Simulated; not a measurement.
## Single-point calculation of SbHCl (charge +1)

The run: single-point calculation of SbHCl, charge +1. Method and program: HSE06/STO-3G, RKS.

The geometry is that of the parent species in another charge or spin state. The geometry comes from this level: PBE0-D4/def2-TZVP.

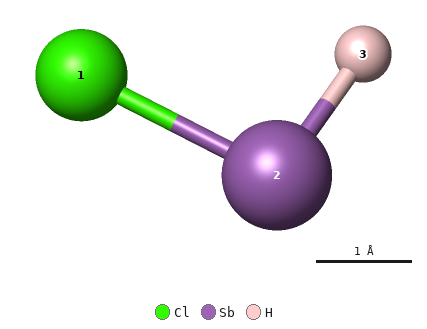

**Figure 1.** The input geometry (ball-and-stick view, seen at a tilt; atoms are numbered from 1 in the order of the input). Sticks mark near contacts. Bond lengths as drawn: Cl–Sb 2.35 Å and H–Sb 1.72 Å.

Results in brief:

| quantity | value |
| --- | --- |
| outcome | converged |
| total energy | −6708.576624 hartree |
| basis functions | 37 |
| SCF solution under orbital rotations | stable |
| hardware | 1 thread of Arm Neoverse V1, 24 GiB of memory available, shared host |
| wall time | 1.9 s |
| peak memory | 0.11 GiB |

The input:
```yaml
crystal:
  periodic: [false, false, false]
  atoms:
    - {symbol: Cl, position_ang: [1.433600, 0.355900, 0.815000]}
    - {symbol: Sb, position_ang: [-0.627500, 0.630800, -0.272300]}
    - {symbol: H, position_ang: [-0.817000, -1.051500, -0.556000]}
basis:
  gaussian: {orbitals: STO-3G}
total_charge: 1
hamiltonian: {xc: hse06}
accuracy: high
```

Launch command:
```bash
dft run molecule.yaml --threads 1 --pin off --max-ram 2610MiB --events-out events.jsonl --progress --plain --runs-dir runs
```

Output:
```
Functional definition: HSE06
  name "HSE06"
  parameter a = 0.25
  parameter omega = 0.11/bohr
  exchange = pbe_x - a*pbe_x_sr(omega) + a*exact_x_sr(omega)
  correlation = pbe_c
470 factors; integrals over basis functions are off by at most 3.7e-8 eV
51 factors; integrals over basis functions are off by at most 1.3e-9 eV
mean field evaluation 1: about -182546.1873 eV, gradient 1.9e1 eV
mean field evaluation 2: about -182516.1312 eV, gradient 6.9e1 eV
mean field evaluation 4: about -182549.6788 eV, gradient 8.0e-1 eV
mean field evaluation 8: about -182549.6697 eV, gradient 4.7e-2 eV
mean field evaluation 16: about -182549.6697 eV, gradient 3.5e-8 eV
mean field -182549.66966807 eV, -6708.5766236911 hartree, gradient 1.9e-8 eV, S^2 0.000000; 0 other end points of the search recorded, 0 dependent functions left out
reference -182549.66966974 eV, -6708.5766237528 hartree; 34, 34 occupied and 3, 3 virtual orbitals, 470 factors
Total energy: -182549.66966974 eV, -6708.5766237528 hartree
```
